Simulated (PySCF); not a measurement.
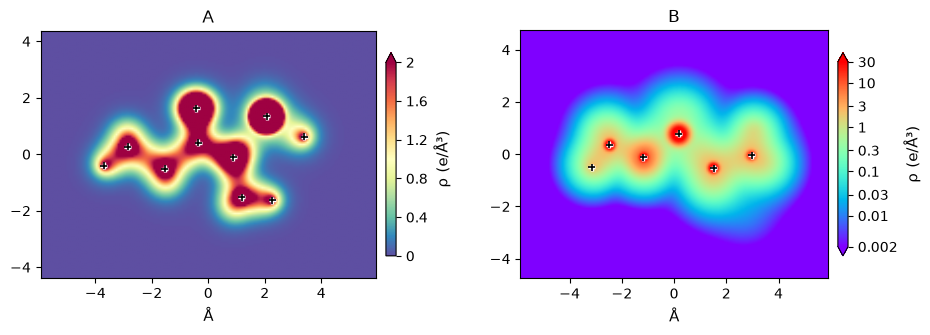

The electron density of 2 systems, each on a plane through atoms (crosses mark nuclei in the plane).

Method: PySCF, wB97X-D/def2-SVPD, SCF density, gas phase.

System 1: C₄H₁₁GeNO, the plane of atoms C6, N5 and Ge7. Geometry: GFN2-xTB.

```yaml
atoms:
  - { symbol: C, position_ang: [2.6721, -0.5330, -0.2022] }
  - { symbol: C, position_ang: [1.4517, 0.3349, -0.4774] }
  - { symbol: C, position_ang: [0.1682, -0.4042, -0.2023] }
  - { symbol: O, position_ang: [0.1239, -1.5527, 0.2340] }
  - { symbol: N, position_ang: [-1.0077, 0.1942, -0.4288] }
  - { symbol: C, position_ang: [-1.1566, 1.5323, -0.9403] }
  - { symbol: Ge, position_ang: [-2.3378, -1.0445, 0.0502] }
  - { symbol: H, position_ang: [2.6553, -0.8866, 0.8253] }
  - { symbol: H, position_ang: [2.6694, -1.4022, -0.8547] }
  - { symbol: H, position_ang: [3.5863, 0.0318, -0.3689] }
  - { symbol: H, position_ang: [1.4450, 0.6669, -1.5193] }
  - { symbol: H, position_ang: [1.4698, 1.2307, 0.1504] }
  - { symbol: H, position_ang: [-0.6896, 2.2678, -0.2795] }
  - { symbol: H, position_ang: [-2.2217, 1.7502, -1.0072] }
  - { symbol: H, position_ang: [-0.7161, 1.6301, -1.9364] }
  - { symbol: H, position_ang: [-2.2672, -1.3419, 1.5069] }
  - { symbol: H, position_ang: [-2.2786, -2.2374, -0.8376] }
  - { symbol: H, position_ang: [-3.5752, -0.2300, -0.2533] }
```

System 2: C₃H₁₀OSi₂, the plane of atoms O2, Si3 and C4. Geometry: GFN2-xTB.

```json
{"atom": "C", "x (Å)": "2.9361", "y (Å)": "0.5981", "z (Å)": "-0.2949"}
{"atom": "O", "x (Å)": "1.5598", "y (Å)": "0.4245", "z (Å)": "-0.3913"}
{"atom": "Si", "x (Å)": "0.6410", "y (Å)": "-0.5743", "z (Å)": "0.5029"}
{"atom": "C", "x (Å)": "-1.0695", "y (Å)": "-0.2480", "z (Å)": "-0.1739"}
{"atom": "C", "x (Å)": "-2.2494", "y (Å)": "-0.9078", "z (Å)": "0.5614"}
{"atom": "Si", "x (Å)": "-2.2974", "y (Å)": "0.9677", "z (Å)": "0.5927"}
{"atom": "H", "x (Å)": "3.2282", "y (Å)": "1.4003", "z (Å)": "-0.9739"}
{"atom": "H", "x (Å)": "3.2268", "y (Å)": "0.8655", "z (Å)": "0.7241"}
{"atom": "H", "x (Å)": "3.4634", "y (Å)": "-0.3179", "z (Å)": "-0.5742"}
{"atom": "H", "x (Å)": "0.7559", "y (Å)": "-0.2459", "z (Å)": "1.9321"}
{"atom": "H", "x (Å)": "1.0777", "y (Å)": "-1.9712", "z (Å)": "0.3441"}
{"atom": "H", "x (Å)": "-1.1310", "y (Å)": "-0.3386", "z (Å)": "-1.2531"}
{"atom": "H", "x (Å)": "-1.9900", "y (Å)": "-1.4568", "z (Å)": "1.4558"}
{"atom": "H", "x (Å)": "-2.9378", "y (Å)": "-1.4688", "z (Å)": "-0.0561"}
{"atom": "H", "x (Å)": "-3.2481", "y (Å)": "1.6279", "z (Å)": "-0.2880"}
{"atom": "H", "x (Å)": "-1.9732", "y (Å)": "1.6542", "z (Å)": "1.8304"}
```

Q: Match each panel to its system.

A: Panel A is system 1, C₄H₁₁GeNO: the plane holds C, O, N, Ge and H. C–O (1.23 Å): ρ at the midpoint is about 3.2 e/Å³. Panel B is system 2, C₃H₁₀OSi₂: the plane holds C, O, Si and H. C–O (1.39 Å): ρ at the midpoint is about 2.1 e/Å³, with its minimum of 1.8 e/Å³ about 0.5 Å from C.

Cost: of two timed runs behind this (TDDFT wB97X-D/def2-SVPD; inputs of 16 to 18 atoms), the shorter needed 71 s of wall time and the longer 2.2 min, on one thread of Arm Neoverse N1. The hosts were shared, so the times are rough.
